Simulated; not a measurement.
Geometry relaxation, with input and output: BSiH3O2F

- system: BSiH3O2F, multiplicity 2
- method: B3LYP/def2-SVP, UKS

Figures and captions count atoms from 1; the log counts them from 0 in places.

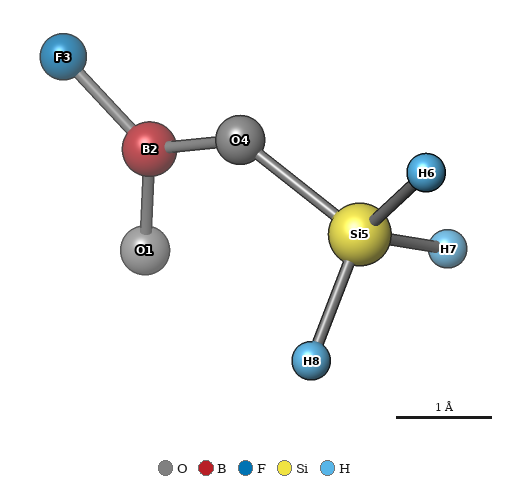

The input geometry (ball-and-stick view, seen at a tilt; atoms are numbered from 1 in the order of the input). Bond lengths as drawn: B–F 1.33 Å, B–O 1.35 to 1.36 Å, H–Si 1.48 Å and O–Si 1.65 Å.

### The input
```yaml
crystal:
  periodic: [false, false, false]
  atoms:
    - {symbol: O, position_ang: [-1.614100, 0.556700, 0.394000]}
    - {symbol: B, position_ang: [-0.395400, 1.157100, 0.352700]}
    - {symbol: F, position_ang: [-0.277300, 2.450800, 0.657900]}
    - {symbol: O, position_ang: [0.708900, 0.466900, 0.006200]}
    - {symbol: Si, position_ang: [0.934200, -1.114900, -0.425000]}
    - {symbol: H, position_ang: [2.381900, -1.273900, -0.690900]}
    - {symbol: H, position_ang: [0.154500, -1.427600, -1.647800]}
    - {symbol: H, position_ang: [0.518200, -2.011000, 0.681800]}
basis:
  gaussian:
    orbitals: def2-SVP
magnetization:
  spin_polarized: true
  initial_magnetization: 1
relax: {}
hamiltonian:
  xc: {name: B3LYP}
```

Machine: 1 thread of Arm Neoverse V1, 24 GiB of memory available, shared host.

Launch command:
```bash
dft run input.yaml --threads 1 --pin off --max-ram 3480MiB --events-out events.jsonl --progress --plain --runs-dir runs
```

### Output
```
The last accepted step is kept in runs//last_step.txt (removed where the run ends without a failure and the disk answers)
Functional definition: B3LYP
  name "B3LYP"
  parameter a0 = 0.2
  parameter ax = 0.72
  parameter ac = 0.81
  exchange = (1 - a0 - ax)*slater_x + ax*b88_x + a0*exact_x
  correlation = (1 - ac)*vwn_rpa_c + ac*lyp_c
917 factors; integrals over basis functions are off by at most 6.0e-4 eV
mean field evaluation 1: about -15392.9006 eV, gradient 5.4e1 eV
mean field evaluation 2: about -15110.5479 eV, gradient 1.5e2 eV
mean field evaluation 4: about -15406.6735 eV, gradient 2.4e1 eV
mean field evaluation 8: about -15408.9837 eV, gradient 9.1e-1 eV
mean field evaluation 16: about -15409.0263 eV, gradient 8.9e-4 eV
mean field evaluation 32: about -15408.6623 eV, gradient 3.8e0 eV
mean field -15409.02632539 eV, -566.2712728450 hartree, gradient 2.2e-5 eV, S^2 0.753028; 2 other end points of the search recorded, 0 dependent functions left out
the calculation of the forces begins
reference -15409.02655787 eV, -566.2712813883 hartree; 24, 23 occupied and 65, 66 virtual orbitals, 917 factors
relax step   1: F+E_penalty+E_count = -15409.02632539 eV  Δ(F+E_penalty+E_count) = +0.000e0 eV  max|allowed force component| = 1.037e0 eV/Å  Δτ_max = 0.0000 Å  (54 SCF iters, accepted)
these checks for a lower state are left out or cut short: starts, cluster_reference, orbital_swaps, neighbouring_geometries, increment
917 factors; integrals over basis functions are off by at most 6.1e-4 eV
mean field -15409.05322500 eV, -566.2722613875 hartree, gradient 1.8e-5 eV, S^2 0.753050; 0 other end points of the search recorded, 0 dependent functions left out
the calculation of the forces begins
reference -15409.05345787 eV, -566.2722699451 hartree; 24, 23 occupied and 65, 66 virtual orbitals, 917 factors
relax step   2: F+E_penalty+E_count = -15409.05322500 eV  Δ(F+E_penalty+E_count) = -2.690e-2 eV  max|allowed force component| = 5.816e-1 eV/Å  Δτ_max = 0.0212 Å  (39 SCF iters, accepted)
these checks for a lower state are left out or cut short: starts, cluster_reference, orbital_swaps, neighbouring_geometries, increment
917 factors; integrals over basis functions are off by at most 6.4e-4 eV
mean field -15409.06691525 eV, -566.2727644947 hartree, gradient 2.3e-5 eV, S^2 0.753086; 0 other end points of the search recorded, 0 dependent functions left out
the calculation of the forces begins
reference -15409.06714833 eV, -566.2727730603 hartree; 24, 23 occupied and 65, 66 virtual orbitals, 917 factors
relax step   3: F+E_penalty+E_count = -15409.06691525 eV  Δ(F+E_penalty+E_count) = -1.369e-2 eV  max|allowed force component| = 1.669e-1 eV/Å  Δτ_max = 0.0371 Å  (41 SCF iters, accepted)
these checks for a lower state are left out or cut short: starts, cluster_reference, orbital_swaps, neighbouring_geometries, increment
917 factors; integrals over basis functions are off by at most 6.5e-4 eV
mean field -15409.07002329 eV, -566.2728787133 hartree, gradient 1.2e-5 eV, S^2 0.753038; 0 other end points of the search recorded, 0 dependent functions left out
the calculation of the forces begins
reference -15409.07025777 eV, -566.2728873301 hartree; 24, 23 occupied and 65, 66 virtual orbitals, 917 factors
relax step   4: F+E_penalty+E_count = -15409.07002329 eV  Δ(F+E_penalty+E_count) = -3.108e-3 eV  max|allowed force component| = 2.712e-1 eV/Å  Δτ_max = 0.0695 Å  (44 SCF iters, accepted)
these checks for a lower state are left out or cut short: starts, cluster_reference, orbital_swaps, neighbouring_geometries, increment
917 factors; integrals over basis functions are off by at most 6.6e-4 eV
mean field -15409.07175277 eV, -566.2729422703 hartree, gradient 1.9e-5 eV, S^2 0.753060; 0 other end points of the search recorded, 0 dependent functions left out
the calculation of the forces begins
reference -15409.07198788 eV, -566.2729509105 hartree; 24, 23 occupied and 65, 66 virtual orbitals, 917 factors
relax step   5: F+E_penalty+E_count = -15409.07175277 eV  Δ(F+E_penalty+E_count) = -1.729e-3 eV  max|allowed force component| = 9.014e-2 eV/Å  Δτ_max = 0.0258 Å  (45 SCF iters, accepted)
these checks for a lower state are left out or cut short: starts, cluster_reference, orbital_swaps, neighbouring_geometries, increment
917 factors; integrals over basis functions are off by at most 6.6e-4 eV
mean field evaluation 64: about -15409.0723 eV, gradient 1.5e-1 eV
mean field -15409.07236851 eV, -566.2729648982 hartree, gradient 2.4e-5 eV, S^2 0.753069; 0 other end points of the search recorded, 0 dependent functions left out
the calculation of the forces begins
reference -15409.07260427 eV, -566.2729735623 hartree; 24, 23 occupied and 65, 66 virtual orbitals, 917 factors
relax step   6: F+E_penalty+E_count = -15409.07236851 eV  Δ(F+E_penalty+E_count) = -6.157e-4 eV  max|allowed force component| = 1.339e-2 eV/Å  Δτ_max = 0.0128 Å  (41 SCF iters, accepted)
these checks for a lower state are left out or cut short: starts, cluster_reference, orbital_swaps, neighbouring_geometries, increment
917 factors; integrals over basis functions are off by at most 6.6e-4 eV
mean field -15409.07240388 eV, -566.2729661983 hartree, gradient 1.1e-5 eV, S^2 0.753074; 0 other end points of the search recorded, 0 dependent functions left out
the calculation of the forces begins
reference -15409.07263988 eV, -566.2729748709 hartree; 24, 23 occupied and 65, 66 virtual orbitals, 917 factors
relax step   7: F+E_penalty+E_count = -15409.07240388 eV  Δ(F+E_penalty+E_count) = -3.538e-5 eV  max|allowed force component| = 6.658e-3 eV/Å  Δτ_max = 0.0046 Å  (36 SCF iters, accepted)
917 factors; integrals over basis functions are off by at most 6.6e-4 eV
mean field evaluation 96: about -15409.0724 eV, gradient 3.9e-4 eV
```

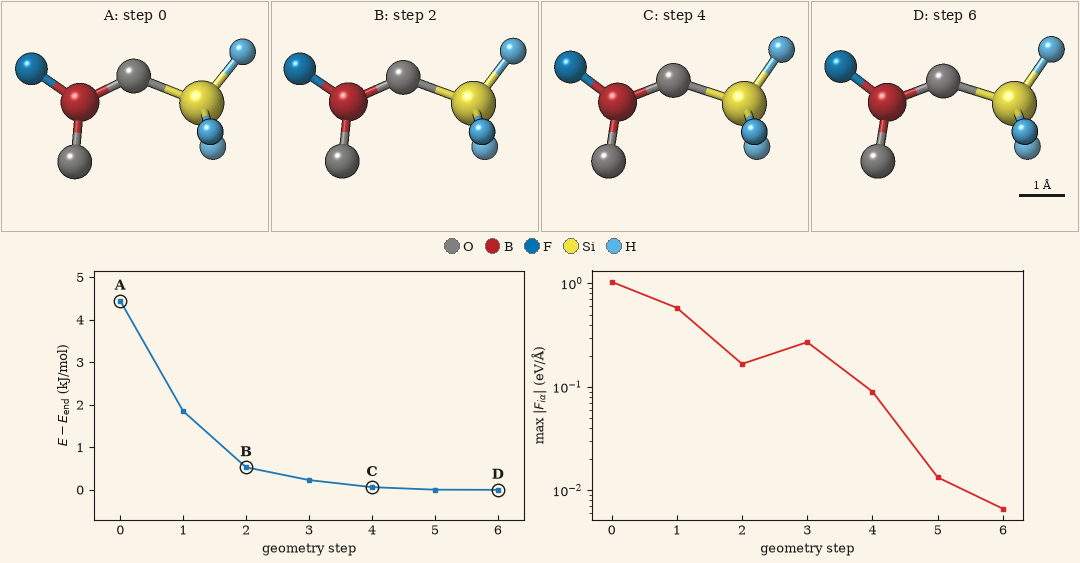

Frames of the relaxation (ball-and-stick view, seen on its broad side) above the curves, on which the letters mark them (the first geometry is step 0 here and step 1 in the log).

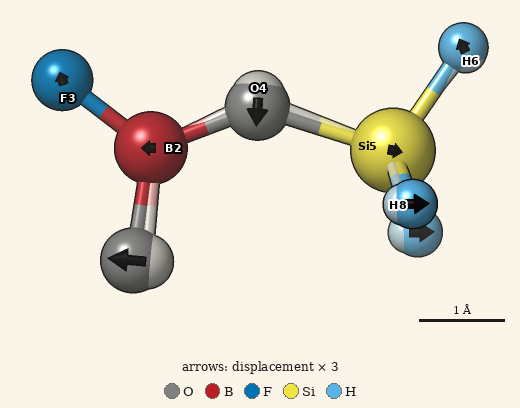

Start (faint) and end (solid) with the displacements as black arrows, magnified 3 times (ball-and-stick view, seen on its broad side). The two geometries are laid on each other by the best rigid fit. The largest move after the best rigid fit is that of O1, 0.16 Å. By element the largest moves are O 0.16 Å, H 0.10 Å, B 0.06 Å, Si 0.06 Å, F 0.05 Å. Among the contacts that change: O4–Si5 1.655 → 1.683 Å, B2–F3 1.334 → 1.328 Å. Among the angles that change: B2–O4–Si5 131.9° → 141.5°, F3–B2–O4 118.9° → 121.4°. The energy falls by 4.45 kJ/mol in 6 geometry steps. Largest force component: 1 eV/Å at the start, 0.0067 eV/Å at the end. (Atoms are counted from 1 in the order of the input.)

```
mean field -15409.07240388 eV, -566.2729661983 hartree, gradient 1.1e-5 eV, S^2 0.753074; 3 other end points of the search recorded, 0 dependent functions left out
the calculation of the forces begins
reference -15409.07263988 eV, -566.2729748709 hartree; 24, 23 occupied and 65, 66 virtual orbitals, 917 factors
Total energy: -15409.07263988 eV, -566.2729748709 hartree
Atom 0 at    -1.678014     0.691712     0.438150 Å, force     0.005456     0.001510    -0.000482 eV/Å
Atom 1 at    -0.424353     1.208018     0.370024 Å, force    -0.003556    -0.006658    -0.001259 eV/Å
Atom 2 at    -0.241158     2.490817     0.661384 Å, force     0.002160     0.001809     0.000313 eV/Å
Atom 3 at     0.606708     0.414158     0.009861 Å, force    -0.003661     0.005332     0.001798 eV/Å
Atom 4 at     0.953489    -1.170032    -0.441742 Å, force    -0.002861    -0.000194     0.000251 eV/Å
Atom 5 at     2.416021    -1.225008    -0.684159 Å, force     0.001823     0.000518    -0.000038 eV/Å
Atom 6 at     0.206230    -1.509178    -1.682399 Å, force     0.000251    -0.001181    -0.000386 eV/Å
Atom 7 at     0.571977    -2.096387     0.657781 Å, force     0.000387    -0.001136    -0.000197 eV/Å
Dipole moment:     0.207020    -0.353099    -0.120926 e Å
```

### Trajectory as extended XYZ (Å, eV, eV/Å), 7 frames, from step=1 to step=7
```
8
Properties=species:S:1:pos:R:3:forces:R:3 step=1 energy=-15409.02633
O    -1.6141    0.5567    0.3940    0.0914   0.0817   0.0063
B    -0.3954    1.1571    0.3527    0.1309   0.6950   0.1525
F    -0.2773    2.4508    0.6579   -0.2903  -0.2245  -0.0102
O     0.7089    0.4669    0.0062   -0.2802   0.5455   0.1811
Si    0.9342   -1.1149   -0.4250    0.3814  -1.0366  -0.3192
H     2.3819   -1.2739   -0.6909    0.0704  -0.0147  -0.0146
H     0.1545   -1.4276   -1.6478   -0.0631  -0.0057  -0.0689
H     0.5182   -2.0110    0.6818   -0.0406  -0.0408   0.0730
8
Properties=species:S:1:pos:R:3:forces:R:3 step=2 energy=-15409.05322
O    -1.6185    0.5766    0.3997    0.0394   0.0256  -0.0008
B    -0.3991    1.1724    0.3569    0.1906   0.3659   0.0644
F    -0.2903    2.4631    0.6632   -0.1512  -0.1128  -0.0054
O     0.7002    0.4666    0.0075   -0.2672   0.2794   0.1111
Si    0.9438   -1.1278   -0.4297    0.1810  -0.5816  -0.1739
H     2.3950   -1.2822   -0.6950    0.0081   0.0175   0.0030
H     0.1578   -1.4403   -1.6531   -0.0036   0.0080  -0.0194
H     0.5220   -2.0244    0.6794    0.0028  -0.0020   0.0210
8
Properties=species:S:1:pos:R:3:forces:R:3 step=3 energy=-15409.06691
O    -1.6281    0.6112    0.4090   -0.0161  -0.0287   0.0057
B    -0.4027    1.1925    0.3645    0.1140  -0.0075  -0.0516
F    -0.2954    2.4800    0.6670    0.0259   0.0346   0.0154
O     0.6782    0.4572    0.0091   -0.1669  -0.0450   0.0250
Si    0.9462   -1.1521   -0.4363    0.0559   0.0465   0.0036
H     2.4021   -1.2756   -0.6948   -0.0067   0.0078   0.0029
H     0.1717   -1.4603   -1.6694    0.0015  -0.0106   0.0285
H     0.5389   -2.0489    0.6798   -0.0075   0.0029  -0.0295
8
Properties=species:S:1:pos:R:3:forces:R:3 step=4 energy=-15409.07002
O    -1.6619    0.6676    0.4315   -0.0173  -0.0229  -0.0033
B    -0.4148    1.2008    0.3669   -0.1943   0.2712   0.0985
F    -0.2667    2.4916    0.6634    0.0478  -0.1606  -0.0470
O     0.6264    0.4271    0.0112    0.1858  -0.0572  -0.0460
Si    0.9557   -1.1614   -0.4401   -0.0179  -0.0692  -0.0113
H     2.4156   -1.2536   -0.6907   -0.0100   0.0468   0.0132
H     0.1963   -1.4902   -1.6755    0.0010  -0.0009  -0.0119
H     0.5605   -2.0779    0.6623    0.0050  -0.0073   0.0079
8
Properties=species:S:1:pos:R:3:forces:R:3 step=5 energy=-15409.07175
O    -1.6683    0.6781    0.4363    0.0297   0.0019  -0.0229
B    -0.4177    1.2043    0.3649   -0.0897   0.0765   0.0901
F    -0.2524    2.4899    0.6628    0.0239  -0.0628  -0.0386
O     0.6205    0.4205    0.0092    0.0197  -0.0217  -0.0253
Si    0.9526   -1.1690   -0.4411    0.0139   0.0369   0.0037
H     2.4155   -1.2287   -0.6841   -0.0142  -0.0197  -0.0019
H     0.1983   -1.5013   -1.6791    0.0077  -0.0062  -0.0061
H     0.5624   -2.0897    0.6599    0.0090  -0.0048   0.0010
8
Properties=species:S:1:pos:R:3:forces:R:3 step=6 energy=-15409.07237
O    -1.6757    0.6884    0.4382    0.0007  -0.0080  -0.0023
B    -0.4229    1.2067    0.3695   -0.0134   0.0115   0.0054
F    -0.2443    2.4902    0.6603    0.0073   0.0088   0.0012
O     0.6107    0.4163    0.0103    0.0007  -0.0112  -0.0034
Si    0.9532   -1.1691   -0.4414    0.0014  -0.0025  -0.0007
H     2.4157   -1.2268   -0.6841   -0.0006  -0.0013  -0.0002
H     0.2045   -1.5067   -1.6819    0.0022   0.0007   0.0022
H     0.5697   -2.0950    0.6580    0.0016   0.0021  -0.0021
8
Properties=species:S:1:pos:R:3:forces:R:3 step=7 energy=-15409.07240
O    -1.6780    0.6917    0.4381    0.0055   0.0015  -0.0005
B    -0.4244    1.2080    0.3700   -0.0036  -0.0067  -0.0013
F    -0.2412    2.4908    0.6614    0.0022   0.0018   0.0003
O     0.6067    0.4142    0.0099   -0.0037   0.0053   0.0018
Si    0.9535   -1.1700   -0.4417   -0.0029  -0.0002   0.0003
H     2.4160   -1.2250   -0.6842    0.0018   0.0005   0.0000
H     0.2062   -1.5092   -1.6824    0.0003  -0.0012  -0.0004
H     0.5720   -2.0964    0.6578    0.0004  -0.0011  -0.0002
```

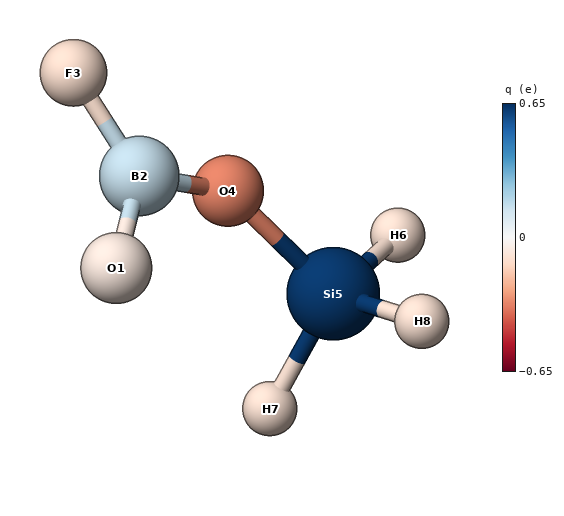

Mulliken charges, as the colour of each atom (ball-and-stick view, seen at a tilt; atoms are numbered from 1 in the order of the input). By element: O −0.32 to −0.06, B +0.15, F −0.10, Si +0.62 and H −0.10 to −0.09 e.

### Results in brief

| quantity | value |
| --- | --- |
| outcome | converged |
| total energy | −566.272975 hartree |
| basis functions | 89 |
| largest force | 0.008 eV/Å |
| ⟨S²⟩ | 0.753 |
| SCF solution under orbital rotations | stable |
| dipole moment | 2.05 D |
| wall time | 52 s |
| peak memory | 0.24 GiB |
